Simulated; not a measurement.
# TiC/MgO/Ag: the effect of an inserted layer, part 3 of 8

Aim: how does a layer inserted at one face change the conductance of TiC/MgO/Ag? The lower electrode is TiC rock salt(001), the upper one Ag fcc(001); the barrier is MgO rock salt(001) (non-polar). In the first transport cell, after relaxation, the nearest pair of electrode and barrier is C–Mg at 2.27 Å, along the normal, at the lower face and Ag–O at 2.64 Å, along the normal, at the upper one. Added layers are forced onto the same net, whatever their own spacing. All share a net of side 3.005 Å, which strains the lower electrode by -1.8 %, the upper one by +2.4 % and the barrier by +0.0 %, against typed lattice constants near PBE's. The first steps treat the bulk electrodes alone.

PBE DFT, plane waves, PAW files (the session's first sound run).

So far: Starting point; Layer spacing of the electrode, 4 atoms, electrode TiC rock salt(001); The strained electrode, 2 atoms, electrode Ag fcc(001); Relaxation, 20 atoms.

**4. Relaxation, 20 atoms (continued)**

The steps of the relaxation:

```csv
step,energy less that of the first step (eV),largest force component (eV/Å)
1,0.0000,2.0757
2,-0.3176,0.6349
3,-0.4127,0.2127
4,-0.4244,0.1695
5,-0.4269,0.0718
6,-0.4271,0.0551
7,-0.4275,0.0126
```

Forces are held to the 8 operations that the run works with; a distortion that breaks them can't arise in this run.

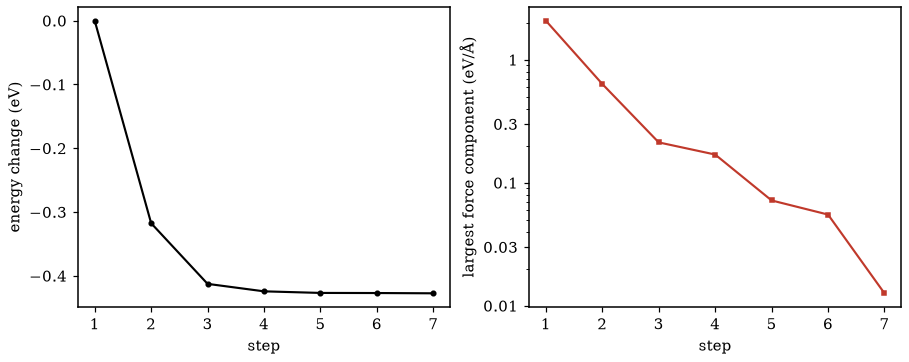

Energy and largest force along the relaxation.

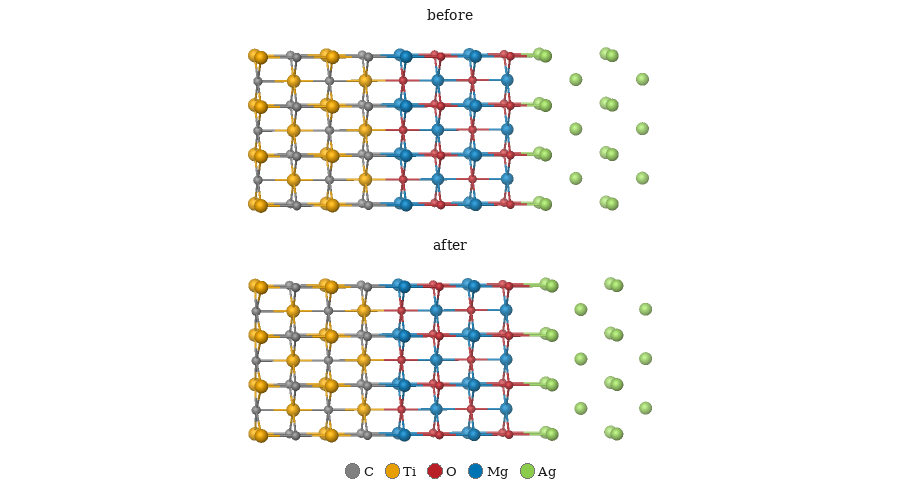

Before and after, at one scale.

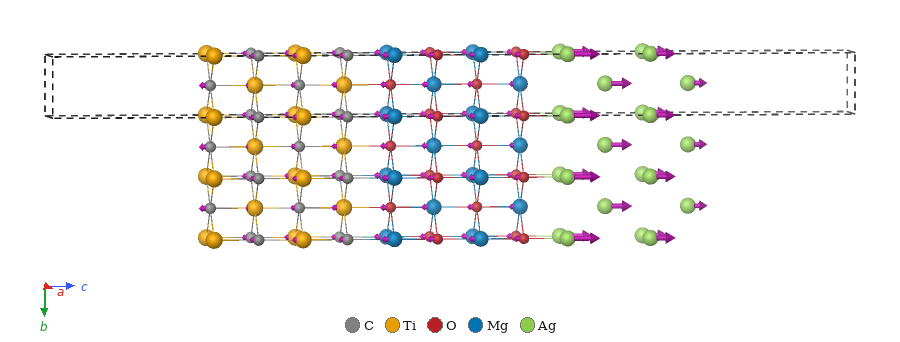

Displacements in the relaxation, exaggerated; the longest in the cell stands for 0.39 Å. 1×3×1 cells are drawn. Some periodic images of atoms are drawn too.

The atoms that moved most (Å):

```csv
atom,dx,dy,dz,length
Ag17,0.000,0.000,0.395,0.395
Ag18,0.000,0.000,0.309,0.309
Ag19,0.000,0.000,0.283,0.283
Ag20,0.000,0.000,0.194,0.194
C1,0.000,0.000,-0.104,0.104
Mg10,0.000,0.000,-0.102,0.102
O9,0.000,0.000,-0.097,0.097
Mg12,0.000,0.000,-0.092,0.092
```

This step gave:

```yaml
free_energy: -51345.1532 eV
fermi_energy: 7.228 eV
work_function_upper_face: 4.234 eV
work_function_lower_face: 4.412 eV
dipole_moment: 0.008842 e·Å
dipole_field: 0.004481 V/Å
```

The largest force component on a free atom ends at 0.013 eV/Å. The work functions of the outer faces are 4.41 and 4.23 eV.

**5. T(E) of the junction, inserted clean, atomic planes in the barrier 4**

This step: PBE DFT, plane waves, PAW files; ballistic transmission by layer matching between semi-infinite leads.

System of this step: TiC/MgO/Ag. The cell holds 40 atoms: 12 C, 12 Ti, 4 O, 4 Mg and 8 Ag. Its edges and angles: a = 3.005 Å, b = 3.005 Å, c = 63.286 Å, α = 90.0°, β = 90.0°, γ = 90.0°. Regions: left electrode, 24 atoms (12 C and 12 Ti); barrier, 8 atoms (4 O and 4 Mg); right electrode, 8 atoms (8 Ag). Vacuum lies along c.

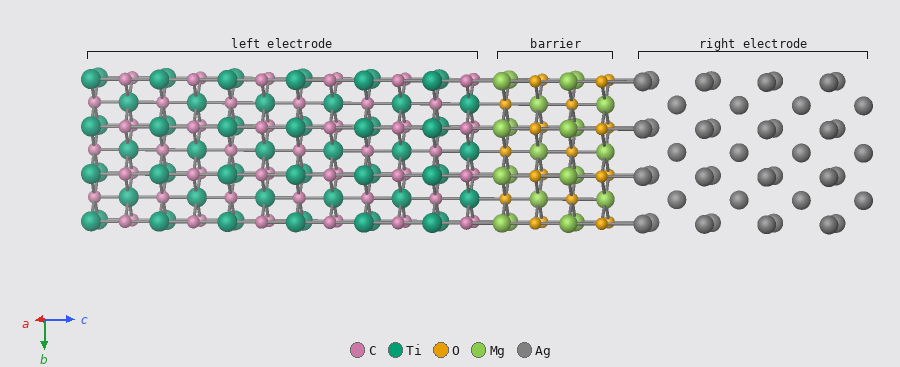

The cell of this step (carbon pink, titanium teal, oxygen orange, magnesium green, silver grey). 1×3×1 cells are drawn. Some periodic images of atoms are drawn too.

The relaxed core is set between ideal electrode layers (this cell holds 4 atomic planes between the electrodes; where that differs from the relaxed slab, whole periods were copied in or cut out without a new relaxation), which the solver continues as semi-infinite leads. A wide energy window on a coarse mesh (12×12) shows where the Fermi level lies against the barrier's bands; the projected density of states shows how far the metals' states reach in.

The input, input.yaml:

```yaml
crystal:
  lattice:
    - [3.005, 0.0, 0.0]
    - [0.0, 3.005, 0.0]
    - [0.0, 0.0, 63.2855774279]
  atoms:
    - { symbol: C, position: [0.5, 0.5, 0.11060972] }
    - { symbol: Ti, position: [0.0, 0.0, 0.11060972] }
    - { symbol: C, position: [0.0, 0.0, 0.1451642207] }
    - { symbol: Ti, position: [0.5, 0.5, 0.1451642207] }
    - { symbol: C, position: [0.5, 0.5, 0.1797187214] }
    - { symbol: Ti, position: [0.0, 0.0, 0.1797187214] }
    - { symbol: C, position: [0.0, 0.0, 0.2142732221] }
    - { symbol: Ti, position: [0.5, 0.5, 0.2142732221] }
    - { symbol: C, position: [0.5, 0.5, 0.2488277228] }
    - { symbol: Ti, position: [0.0, 0.0, 0.2488277228] }
    - { symbol: C, position: [0.0, 0.0, 0.2833822234] }
    - { symbol: Ti, position: [0.5, 0.5, 0.2833822234] }
    - { symbol: C, position: [0.5, 0.5, 0.3179367241] }
    - { symbol: Ti, position: [0.0, 0.0, 0.3179367241] }
    - { symbol: C, position: [0.0, 0.0, 0.3524912248] }
    - { symbol: Ti, position: [0.5, 0.5, 0.3524912248] }
    - { symbol: C, position: [0.5, 0.5, 0.3870457255] }
    - { symbol: Ti, position: [0.0, 0.0, 0.3870457255] }
    - { symbol: C, position: [0.0, 0.0, 0.4216002262] }
    - { symbol: Ti, position: [0.5, 0.5, 0.4216002262] }
    - { symbol: C, position: [0.5, 0.5, 0.4561547269] }
    - { symbol: Ti, position: [0.0, 0.0, 0.4561547269] }
    - { symbol: C, position: [0.0, 0.0, 0.4908222088] }
    - { symbol: Ti, position: [0.5, 0.5, 0.4904336818] }
    - { symbol: O, position: [0.5, 0.5, 0.5267942679] }
    - { symbol: Mg, position: [0.0, 0.0, 0.5267044361] }
    - { symbol: O, position: [0.0, 0.0, 0.5604510689] }
    - { symbol: Mg, position: [0.5, 0.5, 0.5604469604] }
    - { symbol: O, position: [0.5, 0.5, 0.5941274274] }
    - { symbol: Mg, position: [0.0, 0.0, 0.5940514247] }
    - { symbol: O, position: [0.0, 0.0, 0.6277245069] }
    - { symbol: Mg, position: [0.5, 0.5, 0.6279429151] }
    - { symbol: Ag, position: [0.0, 0.0, 0.6694312693] }
    - { symbol: Ag, position: [0.5, 0.5, 0.7003047112] }
    - { symbol: Ag, position: [0.0, 0.0, 0.7318189727] }
    - { symbol: Ag, position: [0.5, 0.5, 0.7633332341] }
    - { symbol: Ag, position: [0.0, 0.0, 0.7948474956] }
    - { symbol: Ag, position: [0.5, 0.5, 0.8263617571] }
    - { symbol: Ag, position: [0.0, 0.0, 0.8578760185] }
    - { symbol: Ag, position: [0.5, 0.5, 0.88939028] }
kpoints:
  mp_grid: { grid: [10, 10, 1] }
scf:
  occupations: { method: fermi_dirac, width: 0.1 }
  max_iter: 150
hamiltonian:
  xc: pbe
output:
  transmission:
    kmesh: [12, 12]
    e_range: [-3, 3]
    de: 0.1
    leads: [[10, 12], [36, 37]]
  dos: { projected: true, e_range: [-6, 5], de: 0.05 }
  write_potential: true
  write_density: true
  volumetric_format: npy
```

Started as:

```
> dft run input.yaml --threads 4 --pin off --max-ram 12288MiB --backend cpu --events-out ev --progress --plain --runs-dir out
```

Numbers of over 12 decimals in the logs are rounded to 6 here.

The program printed:

```text
[...]
Crystal: 40 atoms, lattice volume = 571.470 Å³
Basis set: ecut = 420 eV, 10947 PW (Γ)
Bands: 245, of which v1, the nominal top of the filled ones, is band 204 counted from 1 (203 counted from 0)
Symmetry: 8 space group operations
[...]
k-points: 21 of 100
[...]
SCF iter   1: F=—  HF=-103725.351585 eV  |F-HF|=—  |Δ(HF+E_count)|=         —  Δρ=4.43e-3  dr2=2.10e1  ethr=1.77e-3  ⟨swp⟩=6.6  Hψ=18936  notcnv=0  defer=52
[...]
SCF iter  10: F=-103725.266338 eV  HF=-103725.266338 eV  |F-HF|=2.45e-8  |Δ(HF+E_count)|=   4.60e-9  Δρ=6.94e-7  dr2=2.56e-8  ethr=2.45e-11  ⟨swp⟩=11.7  Hψ=14406  notcnv=0
SCF 1 converged in 10 iterations: F = -103725.266338 eV  dr2 = 2.56e-8
[...]
transmission: 142 of 1400 steps passed
transmission: 280 of 1400 steps passed
[...]
transmission: 1400 of 1400 steps passed
WARN: The output density's exchange-correlation potential varies sharply where the density is thin. Do not read a vacuum level from v_tot or v_xc, or from such a field of the output density. On a cell that repeats whose density bears no net charge and no dipole along the vacuum's axis use v_es (v_loc + v_h of the components); under efield.dipole_correction with no amplitude use v_es + v_field, which holds any externa [...]
SCF converged after 10 iterations
Free energy (F): -103725.266338 eV
[...]
Internal energy: -103725.047238 eV  (E = F + TS)
E sigma→0 (E₀):  -103725.156788 eV
Entropy (-TS):   -0.219100 eV (-5.478 meV/atom)
Fermi energy:    10.935958 eV
[...]
--- Band table (eV; the first three rows and the last of 21) ---
  k-point 0: bands = [... 200 lower, 10.9406, 10.9545, 10.9652, 11.0314, 11.0314, 11.0549, 11.0549, 11.1873, ... 37 higher]
  k-point 1: bands = [... 200 lower, 10.7081, 10.8582, 10.9183, 10.9820, 11.1504, 11.2559, 11.2796, 11.2942, ... 37 higher]
  k-point 2: bands = [... 200 lower, 9.8988, 9.9452, 10.0343, 10.1202, 10.1473, 10.5863, 11.9858, 12.0821, ... 37 higher]
  k-point 20: bands = [... 200 lower, 10.6880, 11.0576, 11.1083, 11.1083, 11.5981, 11.5981, 12.1426, 12.1426, ... 37 higher]
--- Transmission ---
  basis      : 81 plane waves across, 50 finite elements along
  points     : 28, standing for a mesh of 12 x 12
  energies   : 61 from -3.000000 to 3.000000 eV about the Fermi level, 0.100000 eV apart; the leads are filled to 0.000000 eV, and channels, transmission and decay are at 0.000000 eV
  crystal 0  : C1Ti1, at the sites [10, 12], period 2.1868 Å, over 24.05 Å; its Hamiltonian steps by up to 2.7 meV
    offset         : up to 0.0000 Å between an atom of the period and one for which it stands
    channels       : 3.888889e-1 a spin
    conductance    : none, the energies end too early or step too widely for 300 K: set another output.transmission.e_range or a lower de, or, where they end at an eighth of basis.ecutwfc, a higher one
    slowest decay  : 0.0226 /Å at (0.1667, 0.1667)
  crystal 1  : Ag1, at the sites [36, 37], period 1.9944 Å, over 13.96 Å; its Hamiltonian steps by up to 5.4 meV
[...]
channels       : 1.006944e0 a spin
[...]
slowest decay  : 0.2006 /Å at (0.5000, 0.0000)
  junction   : crystal 0 to crystal 1, 18.33 to 48.61 Å
    transmission   : 7.148327e-4 a spin
[...]
```

Wall time 5.2 min (4 threads of Arm Neoverse V1, shared host); peak memory 4.9 GiB; 20 min of CPU time.

Numbers from this step:

```
free energy                                         : -103725.2663 eV
Fermi energy                                        : 10.94 eV
level to which the leads are filled                 : 0 eV from the Fermi level
transmission at the Fermi level (a spin, zone mean) : 7.15e-4
channels of the lower lead                          : 0.3889
channels of the upper lead                          : 1.007
potential step in the lower lead                    : 2.7 meV
potential step in the upper lead                    : 5.4 meV
```

One spin. The transmission, zone mean by energy, zero at the Fermi level:

```csv
energy (eV),"transmission, zone mean"
-3.000,0.172
-2.900,0.189
-2.500,0.00791
-2.000,0.00154
-1.500,0.00111
-1.000,7.9e-4
-0.500,7.1e-4
0.000,7.1e-4
0.500,3.7e-4
1.000,9.6e-4
1.500,4.6e-4
2.000,0.00182
2.500,0.00466
3.000,0.00175
```

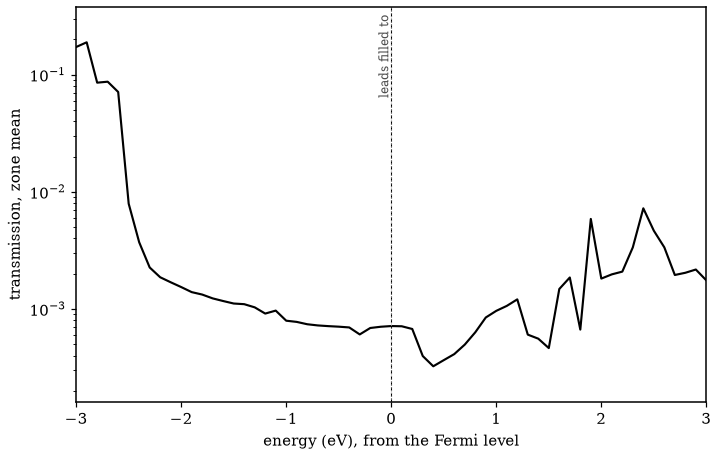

Transmission, zone mean, plotted against energy.

One spin. The open channels, zone mean by energy, zero at the Fermi level:

```csv
energy (eV),lower lead,upper lead
-3.000,1.52,2.39
-2.500,2.12,0.535
-2.000,1.73,0.646
-1.500,1.25,0.757
-1.000,0.889,0.812
-0.500,0.556,0.896
0.000,0.389,1.01
0.500,0.486,1.01
1.000,0.771,1.03
1.500,0.910,0.993
2.000,1.21,0.965
2.500,1.85,0.958
3.000,2.13,0.708
```

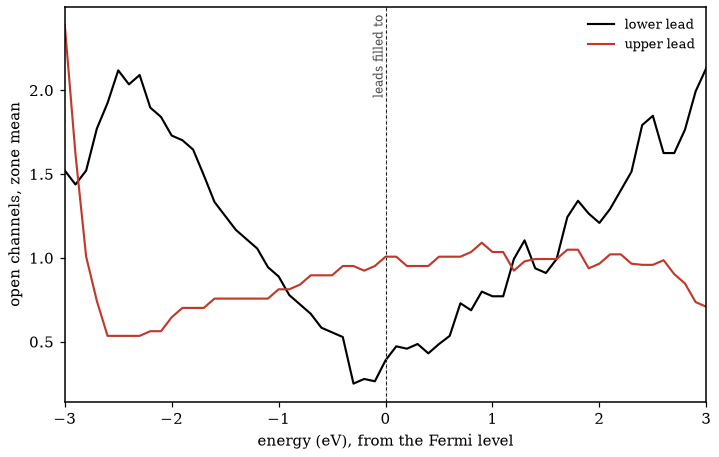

Open channels, zone mean, plotted against energy.

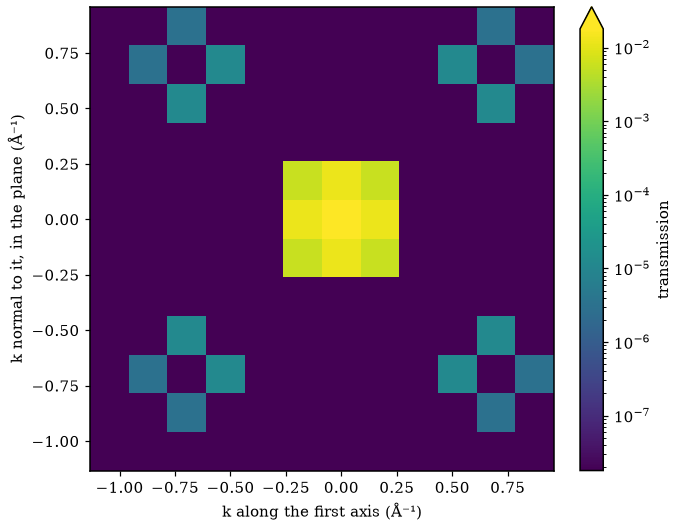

Transmission over k1 and k2. At 0.0000 eV from the Fermi level; zeros and values more than six decades under the largest are shown at that floor.

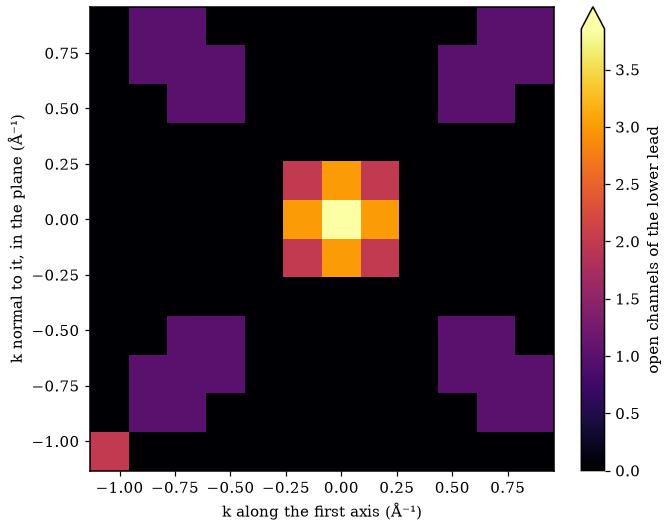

Open channels of the lower lead over k1 and k2. At 0.0000 eV from the Fermi level.

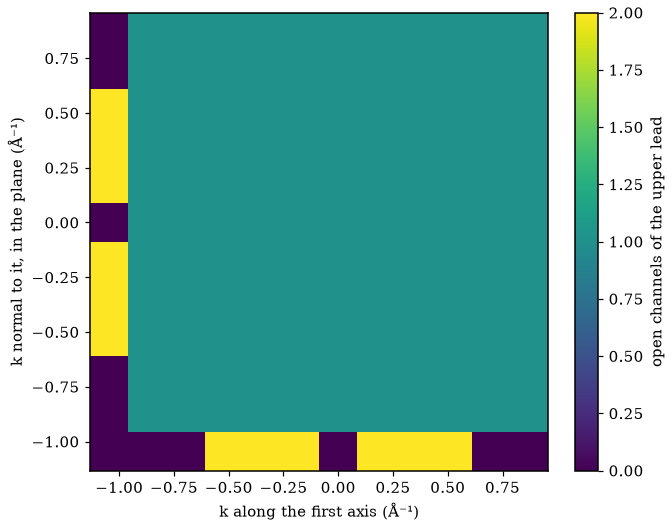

Open channels of the upper lead over k1 and k2. At 0.0000 eV from the Fermi level.

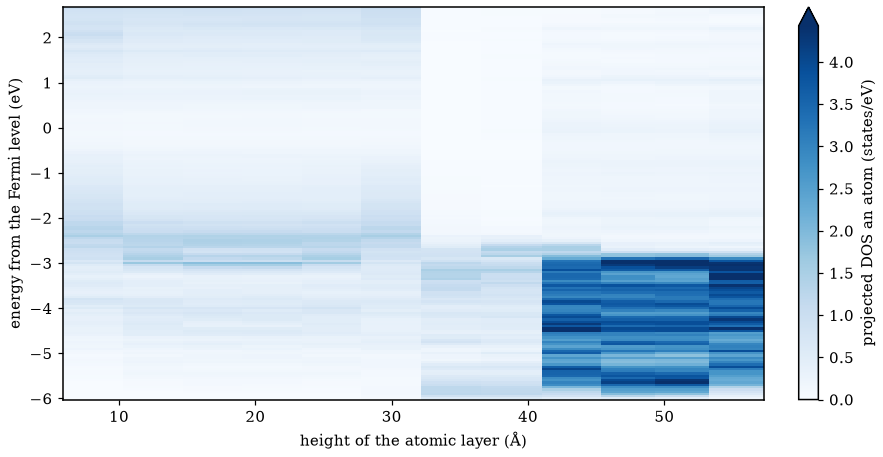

Projected DOS an atom over height of the atomic layer and energy from the Fermi level. Layers: TiC TiC TiC TiC TiC TiC TiC TiC TiC TiC TiC TiC MgO MgO MgO MgO Ag Ag Ag Ag Ag Ag Ag Ag; projections on atoms miss part of the total, and the computed bands can run out at the top of the range; a column is the mean of 2 neighbouring layers, the last of those left over.

At the Fermi level the transmission is 7.1e-4, as a zone mean for one spin on this coarse mesh. At the Fermi level the layers of this cell's barrier hold from 0.0013 to 0.058 states an eV and atom. In the worse lead the potential repeats within 5.4 meV, which the program lets pass.

(Continued in part 4 of 8.)

[Logs are printed without paths, hosts, clocks, repeated set-up lines and the standing remarks that a program may print on its own settings, such as how far it seeks lower states.]

[Hosts, paths, dates, database ids (printed as entryN), source tags and the programs' standing remarks are cut or masked in the printed files.]
